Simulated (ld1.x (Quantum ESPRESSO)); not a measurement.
# Pseudopotential generation, with input and output: Ge

Germanium (Ge, Z = 32), core [Ar] 3d10, reference valence 4s2 4p2, valence charge 4. Level asked for: PAW potential, LDA (PZ), non-relativistic, made with ld1.x (Quantum ESPRESSO) 7.5.

### Input
```
 &input
   title='Ge', zed=32., rel=0, dft='PZ', iswitch=3,
   config='[Ar] 3d10 4s2 4p2',
   nld=2, rlderiv=2.50, eminld=-3.0, emaxld=5.0, deld=0.02
 /
 &inputp
   pseudotype=3, lpaw=.true., tm=.true., lloc=-1, rcloc=1.70,
   nlcc=.true., new_core_ps=.true., rcore=1.05,
   which_augfun='BESSEL', rmatch_augfun=0.75,
   file_pseudopw='Ge.UPF', file_wfcaegen='ae.wfc', file_wfcncgen='nc.wfc', file_beta='beta', file_chi='chi', file_wfcusgen='us.wfc'
 /
4
4S  1  0   2.00   0.00  1.05  1.40  0.0
4S  1  0   0.00  -0.15  1.05  1.40  0.0
4P  2  1   2.00   0.00  2.05  2.30  0.0
4P  2  1   0.00   4.70  2.05  2.30  0.0
 &test
   configts(1)='4s2 4p2'
 /
```

Launched with:
```bash
ld1.x < Ge.in > Ge.out
```

### The program's output
```
     Program LD1 v.7.5
     --------------------------- All-electron run ----------------------------

     Ge

     atomic number is 32.00
     dft =PZ   lsd =0 sic =0 latt =0  beta=0.20 tr2=1.0E-14
     Exchange-correlation= PZ
                           (   1   1   0   0   0   0   0)
     mesh =1207 r(mesh) = 100.41023 a.u. xmin = -7.00 dx = 0.01250
     1 Ry =  13.60569312 eV

     n l     nl                  e(Ry)          e(Ha)          e(eV)
     1 0     1S 1( 2.00)      -792.5872      -396.2936    -10783.6978
     2 0     2S 1( 2.00)       -98.1106       -49.0553     -1334.8633
     2 1     2P 1( 6.00)       -87.4405       -43.7202     -1189.6881
     3 0     3S 1( 2.00)       -11.9221        -5.9610      -162.2083
     3 1     3P 1( 6.00)        -8.3888        -4.1944      -114.1352
     3 2     3D 1(10.00)        -2.2338        -1.1169       -30.3921
     4 0     4S 1( 2.00)        -0.8533        -0.4266       -11.6091
     4 1     4P 1( 2.00)        -0.3002        -0.1501        -4.0847

     final scf error:  4.5E-15 reached in  29 iterations

     Etot =   -4147.582319 Ry,   -2073.791159 Ha,  -56430.732231 eV

     Ekin =    4143.578209 Ry,    2071.789105 Ha,   56376.253548 eV
     Encl =   -9931.575966 Ry,   -4965.787983 Ha, -135125.974816 eV
     Eh   =    1791.873979 Ry,     895.936990 Ha,   24379.687478 eV
     Exc  =    -151.458542 Ry,     -75.729271 Ha,   -2060.698441 eV

     normalization and overlap integrals

     s(1S/1S) =  1.000000  <r> =   0.0479  <r2> =    0.0031  r(max) =   0.0316
     s(2S/2S) =  1.000000  <r> =   0.2142  <r2> =    0.0540  r(max) =   0.1798
     s(2P/2P) =  1.000000  <r> =   0.1854  <r2> =    0.0421  r(max) =   0.1418
     s(3S/3S) =  1.000000  <r> =   0.6364  <r2> =    0.4673  r(max) =   0.5539
     s(3P/3P) =  1.000000  <r> =   0.6525  <r2> =    0.5016  r(max) =   0.5470
     s(3D/3D) =  1.000000  <r> =   0.7333  <r2> =    0.6900  r(max) =   0.5012
     s(4S/4S) =  1.000000  <r> =   2.1423  <r2> =    5.3137  r(max) =   1.7714
     s(4P/4P) =  1.000000  <r> =   2.8823  <r2> =    9.9165  r(max) =   2.2184

     ------------------------ End of All-electron run ------------------------

     --------------------- Generating PAW atomic setup --------------------

      Generating local potential from pseudized AE potential:
      Matching radius rcloc =   1.7000

      Local pseudo, rcloc= 1.706 Estimated cut-off energy=     8.41 Ry

      Computing core charge for nlcc:

       r > 1.06 : true rho core
      Core charge pseudized with two Bessel functions
      Integrated core pseudo-charge :  15.97
      Wfc-us  4S rcutus= 1.397  Estimated cut-off energy=    61.17 Ry
      Wfc-us  4S rcutus= 1.397  Estimated cut-off energy=    21.44 Ry
      Wfc-us  4P rcutus= 2.303  Estimated cut-off energy=    14.20 Ry
      Wfc-us  4P rcutus= 2.303  Estimated cut-off energy=    30.35 Ry

     Required augmentation: BESSEL   radius:    0.750000
     Suggested rho cutoff for augmentation:  95.06 Ry

 %%%%%%%%%%%%%%%%%%%%%%%%%%%%%%%%%%%%%%%%%%%%%%%%%%%%%%%%%%%%%%%%%%%%%%%%%%%%%%
     Error in routine new_paw_hamiltonian (1):
     negative rho
 %%%%%%%%%%%%%%%%%%%%%%%%%%%%%%%%%%%%%%%%%%%%%%%%%%%%%%%%%%%%%%%%%%%%%%%%%%%%%%

     stopping ...
```

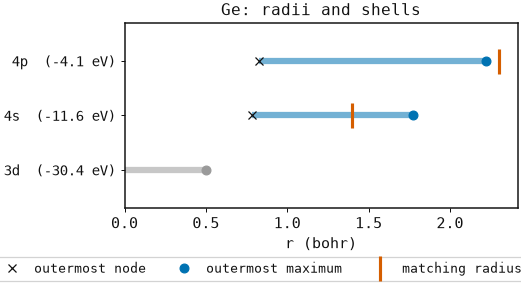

**Figure 1.** Outer shells of the all-electron reference atom: each bar runs from the outermost node (or the nucleus) to the outermost maximum of u(r); the tick is the radius chosen for the pseudo-wave. Shells without a tick have no pseudo-wave of their own. Levels, nodes and maxima are from ld1.x, non-relativistic.

- Radii against the shells: 4s: 1.40 bohr, between node and maximum; 4p: 2.30 bohr, outside the maximum.

### What the run reported

- outcome: ended with an error
- hardware: 1 CPU thread, shared host
- wall time: 1 s

### What went wrong

The generator stopped with the message “new_paw_hamiltonian: negative rho”. In words: the spherical valence density built from the smooth waves and the augmentation charge turned negative at some radius.
